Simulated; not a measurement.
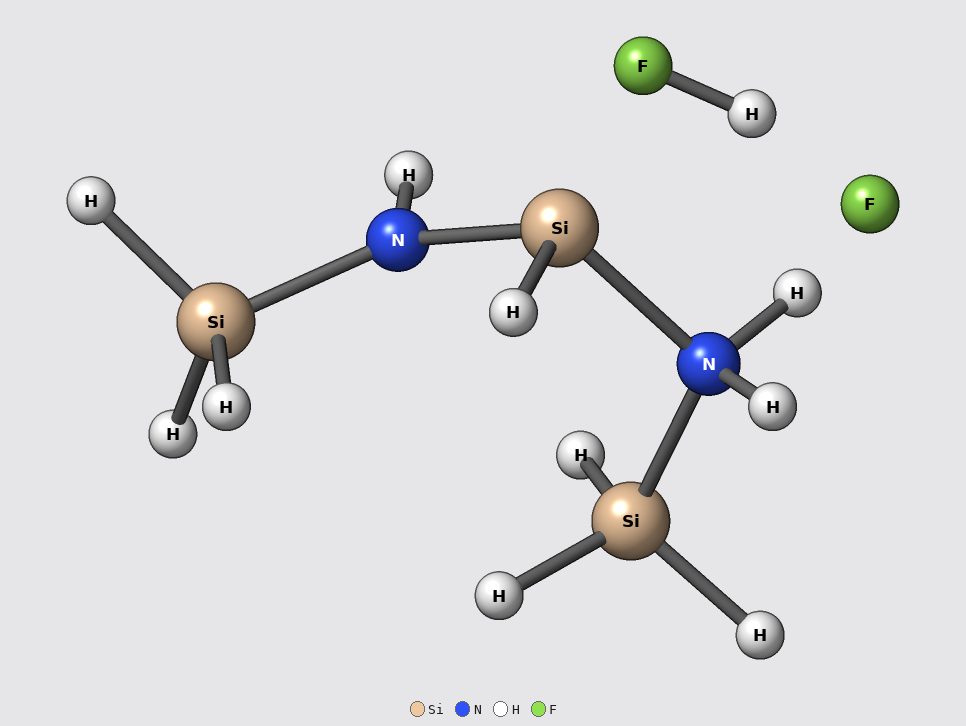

The species is neutral and a spin doublet. Sticks follow a distance rule. Harmonic vibrations computed with UKS PBE0-D4/def2-TZVP at a stationary point of the same level.

### Is this a minimum or a saddle point?

A first-order saddle point: one imaginary frequency, 323i cm⁻¹.

### How many vibrational modes are there, and where do they lie?

48 modes: 323i, 30, 56, 65, 98, 123, 140, 176, 200, 252, 293, 319, 522, 555, 607, 617, 637, 683, 705, 718, 745, 772, 835, 846, 906, 936, 938, 947, 954, 959, 989, 1074, 1105, 1117, 1214, 1336, 1468, 1647, 2102, 2207, 2220, 2245, 2246, 2256, 2289, 2300, 3520, 3578 cm⁻¹.

The PBE0-D4/def2-TZVP vibrational analysis behind this (18 atoms in its input) took 3.4 min of wall time on one NVIDIA H100 GPU, with 4 threads of AMD EPYC 7R13. The host and GPU were shared, and the program was a development build.
